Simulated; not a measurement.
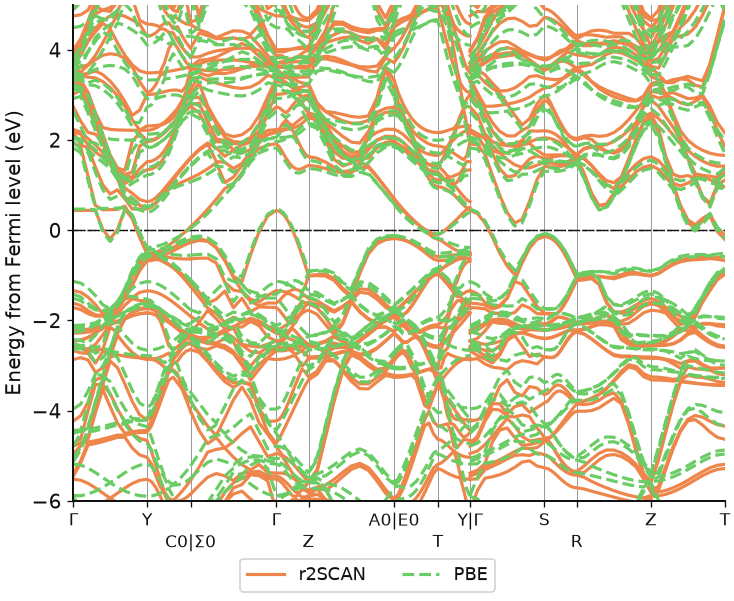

Band structures of Ge₈Mo₃W, space group Cmmm (No. 65), 12 atoms in the cell, by two methods on the same cell. Each is counted from its own Fermi level.

How do the methods compare?

Both give a metal. The 10 bands that come within 1 eV of the Fermi level differ by 0.11 eV on average and by 0.22 eV at most (between Γ and Z).

Settings. r2SCAN: DFT r2SCAN, scalar-relativistic, plane waves, PAW, no spin polarisation, 10×10×4 k mesh, 500 eV cutoff. PBE: DFT PBE, scalar-relativistic, plane waves, PAW, no spin polarisation, 10×10×4 k mesh, 420 eV cutoff.

The structure is an invented one, so it need not be a known or stable phase. Spin-orbit coupling is left out, which matters for W.

Timing: of two timed runs behind this (inputs of 12 atoms), the shorter needed 5.8 min of wall time and the longer 9.9 min, on one thread of Arm Neoverse V2. The hosts were shared, and the program was a development build.
